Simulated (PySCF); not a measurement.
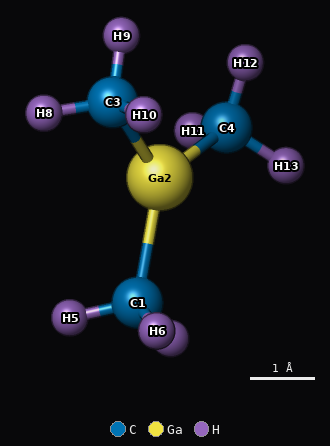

The starting structure (ball-and-stick view, seen at a tilt; atoms are numbered from 1 in the order of the input). Sticks mark near contacts. Bond lengths as drawn: C–Ga 2.02 to 2.03 Å and C–H 1.08 to 1.14 Å.

## Geometry relaxation of C3H9Ga

- system: C3H9Ga (trimethylgallium), SMILES [CH3][Ga]([CH3])[CH3]
- method: PBE0-D3(BJ)/def2-SVP geometry optimisation, gas phase (PySCF 2.14.0)

## Input file
```
{"job": {"xc": "PBE0", "basis": "def2-SVP", "d3": "d3bj", "grid": 1, "shake": 0.01, "kind": "geom"}, "charge": 0, "multiplicity": 1}
C     -0.661550     1.880710     0.264840
Ga    -0.010650    -0.022270     0.083230
C      1.980830    -0.381880     0.263230
C     -1.290250    -1.538710    -0.280760
H     -0.307940     2.522500    -0.566570
H     -0.342540     2.365820     1.192300
H     -1.764420     1.955270     0.242300
H      2.592890     0.283950    -0.389590
H      2.255640    -1.407400     0.043240
H      2.334390    -0.189560     1.305210
H     -1.718770    -1.490440    -1.290660
H     -0.849500    -2.519820    -0.141750
H     -2.212320    -1.475060     0.386060
```

The first line tells a small driver script what to run in PySCF; the rest is the geometry in Å.

Hardware: 1 CPU thread, shared host.

Launched with:
```bash
OMP_NUM_THREADS=1 python <driver script> task.json out
```

## Output
```
step   0  E = -2043.85733125  max force = 0.019899
step   1  E = -2043.86133776  max force = 0.004904
step   2  E = -2043.86155856  max force = 0.001467
step   3  E = -2043.86167173  max force = 0.000977
step   4  E = -2043.86171141  max force = 0.000864
step   5  E = -2043.86172534  max force = 0.000437
optimisation converged
```

## Trajectory as extended XYZ (Å, eV, eV/Å), 6 frames, from step=0 to step=5
```
13
Properties=species:S:1:pos:R:3:forces:R:3 step=0 energy=-55616.19081
C    -0.6615    1.8807    0.2648   -0.3486  -0.2943  -0.4274
Ga   -0.0106   -0.0223    0.0832    0.2438   0.0346  -0.0023
C     1.9808   -0.3819    0.2632   -0.2120   0.8411   0.3054
C    -1.2902   -1.5387   -0.2808   -1.0233   0.9012   0.8273
H    -0.3079    2.5225   -0.5666    0.1251  -0.2013   0.1050
H    -0.3425    2.3658    1.1923    0.2562  -0.0043   0.2390
H    -1.7644    1.9553    0.2423    0.0980  -0.1655   0.0019
H     2.5929    0.2839   -0.3896   -0.3369  -0.1950   0.2050
H     2.2556   -1.4074    0.0432    0.0301  -0.5723  -0.2197
H     2.3344   -0.1896    1.3052   -0.2672   0.0396  -0.3543
H    -1.7188   -1.4904   -1.2907    0.1554   0.0697  -0.2736
H    -0.8495   -2.5198   -0.1417    0.2939  -0.4592   0.0469
H    -2.2123   -1.4751    0.3861    0.9853   0.0056  -0.4533
13
Properties=species:S:1:pos:R:3:forces:R:3 step=1 energy=-55616.29983
C    -0.6521    1.7832    0.2228   -0.0386   0.2160   0.0643
Ga    0.0300   -0.0587    0.0733   -0.0301   0.0476  -0.0408
C     1.9709   -0.3569    0.2248    0.1118  -0.2322   0.0228
C    -1.3080   -1.4753   -0.2019    0.0561  -0.2522  -0.0123
H    -0.2946    2.4050   -0.6153    0.0477  -0.0062  -0.0043
H    -0.2967    2.2723    1.1468    0.0305  -0.0311  -0.0481
H    -1.7506    1.8337    0.2216   -0.0365  -0.0439  -0.0059
H     2.5187    0.3043   -0.4644    0.0134   0.0330  -0.0260
H     2.2759   -1.3987    0.0224   -0.0557   0.1256   0.0058
H     2.3156   -0.1025    1.2419   -0.0284   0.0250  -0.0055
H    -1.7689   -1.3994   -1.2032    0.0588   0.0325   0.0464
H    -0.9171   -2.5008   -0.0826   -0.0455   0.1248  -0.0284
H    -2.1193   -1.3227    0.5261   -0.0833  -0.0389   0.0319
13
Properties=species:S:1:pos:R:3:forces:R:3 step=2 energy=-55616.30584
C    -0.6506    1.7999    0.2236   -0.0189   0.0530  -0.0022
Ga    0.0223   -0.0551    0.0756   -0.0724   0.0645  -0.0093
C     1.9661   -0.3586    0.2252    0.0376  -0.0572  -0.0083
C    -1.3077   -1.4894   -0.1984    0.0123  -0.0363   0.0754
H    -0.2841    2.4151   -0.6160    0.0154  -0.0201  -0.0021
H    -0.2850    2.2850    1.1442    0.0178  -0.0220  -0.0033
H    -1.7499    1.8541    0.2235    0.0118  -0.0160  -0.0030
H     2.5140    0.3028   -0.4661   -0.0058   0.0032   0.0045
H     2.2657   -1.3977    0.0227   -0.0143   0.0075  -0.0046
H     2.3085   -0.1006    1.2418   -0.0153   0.0129   0.0006
H    -1.7590   -1.4086   -1.2014    0.0136   0.0269  -0.0150
H    -0.9064   -2.5075   -0.0877    0.0174   0.0122  -0.0062
H    -2.1299   -1.3558    0.5252    0.0009  -0.0285  -0.0264
13
Properties=species:S:1:pos:R:3:forces:R:3 step=3 energy=-55616.30892
C    -0.6506    1.8150    0.2230    0.0125  -0.0334  -0.0287
Ga    0.0104   -0.0462    0.0806   -0.0461   0.0379   0.0161
C     1.9546   -0.3614    0.2253   -0.0166   0.0453  -0.0205
C    -1.3018   -1.4982   -0.1916   -0.0066   0.0460   0.0503
H    -0.2744    2.4194   -0.6200   -0.0084  -0.0098  -0.0007
H    -0.2732    2.2948    1.1407   -0.0016  -0.0023   0.0147
H    -1.7494    1.8750    0.2240    0.0175   0.0133   0.0013
H     2.5036    0.2977   -0.4677   -0.0007  -0.0094   0.0124
H     2.2450   -1.4013    0.0227    0.0090  -0.0412  -0.0020
H     2.2959   -0.1006    1.2414    0.0045  -0.0039   0.0041
H    -1.7424   -1.4117   -1.1988   -0.0110   0.0029  -0.0247
H    -0.8795   -2.5072   -0.0912    0.0349  -0.0343   0.0006
H    -2.1344   -1.3917    0.5241    0.0127  -0.0111  -0.0226
13
Properties=species:S:1:pos:R:3:forces:R:3 step=4 energy=-55616.31000
C    -0.6507    1.8241    0.2215    0.0207  -0.0444  -0.0175
Ga    0.0008   -0.0392    0.0854   -0.0153   0.0096   0.0169
C     1.9450   -0.3617    0.2257   -0.0273   0.0419  -0.0130
C    -1.2968   -1.5035   -0.1872   -0.0016   0.0358   0.0047
H    -0.2691    2.4209   -0.6242   -0.0089   0.0012  -0.0020
H    -0.2673    2.3016    1.1380   -0.0077   0.0061   0.0086
H    -1.7485    1.8922    0.2233    0.0027   0.0185   0.0021
H     2.4966    0.2942   -0.4679    0.0044  -0.0075   0.0062
H     2.2288   -1.4040    0.0235    0.0079  -0.0229   0.0025
H     2.2881   -0.1016    1.2415    0.0100  -0.0094   0.0030
H    -1.7322   -1.4163   -1.1973   -0.0097  -0.0096  -0.0069
H    -0.8557   -2.5058   -0.0931    0.0177  -0.0166   0.0018
H    -2.1354   -1.4173    0.5231    0.0072  -0.0027  -0.0064
13
Properties=species:S:1:pos:R:3:forces:R:3 step=5 energy=-55616.31038
C    -0.6516    1.8282    0.2199    0.0095  -0.0225  -0.0033
Ga   -0.0044   -0.0353    0.0884   -0.0004  -0.0008   0.0071
C     1.9395   -0.3608    0.2265   -0.0144   0.0158  -0.0010
C    -1.2929   -1.5062   -0.1855    0.0023   0.0103  -0.0163
H    -0.2679    2.4215   -0.6272   -0.0028   0.0035  -0.0017
H    -0.2669    2.3062    1.1358   -0.0045   0.0063   0.0007
H    -1.7489    1.9029    0.2216   -0.0027   0.0093   0.0005
H     2.4939    0.2926   -0.4669    0.0039  -0.0026   0.0012
H     2.2195   -1.4048    0.0245    0.0019  -0.0034   0.0019
H     2.2852   -0.1034    1.2422    0.0068  -0.0057   0.0009
H    -1.7276   -1.4223   -1.1967   -0.0038  -0.0090   0.0037
H    -0.8402   -2.5041   -0.0931    0.0030  -0.0012   0.0025
H    -2.1336   -1.4310    0.5229    0.0013  -0.0001   0.0037
```

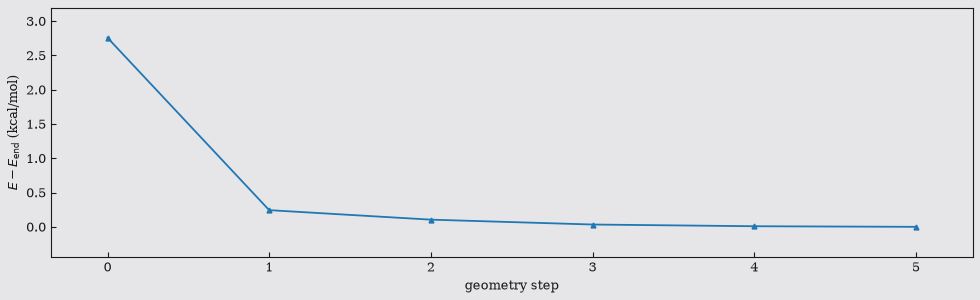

Progress of the relaxation, step by step (steps are counted from 0).

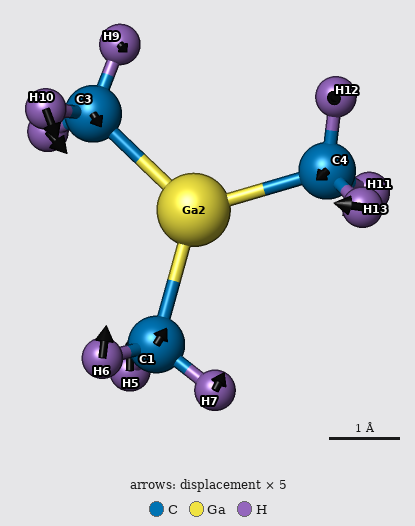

The starting structure with the displacements as black arrows, magnified 5 times (ball-and-stick view, seen on its broad side). The two geometries are laid on each other by the best rigid fit. After 5 geometry steps the energy has fallen by 2.76 kcal/mol. The largest force component goes from 1 to 0.022 eV/Å. The largest moves after the best rigid fit, 0.10 Å, are those of H5, H10 and H11. By element the largest moves are H 0.10 Å, C 0.06 Å, Ga 0.02 Å. Among the contacts that change: Ga2–C3 2.032 → 1.976 Å, Ga2–C4 2.017 → 1.975 Å, C1–Ga2 2.019 → 1.977 Å, C4–H13 1.140 → 1.102 Å. Among the angles that change: H11–C4–H13 102.7° → 106.5°, Ga2–C4–H11 112.4° → 109.1°, Ga2–C1–H6 113.6° → 110.5°. (Atoms are counted from 1 in the order of the input.)

## Key numbers

```tsv
quantity	value
outcome	converged
total energy	−2043.861725 hartree
dipole moment	0.03 D
point group	C1
wall time	25 s
peak memory	0.51 GiB
```

Hardware: one thread of Arm Neoverse V2. The machine was shared with other jobs.
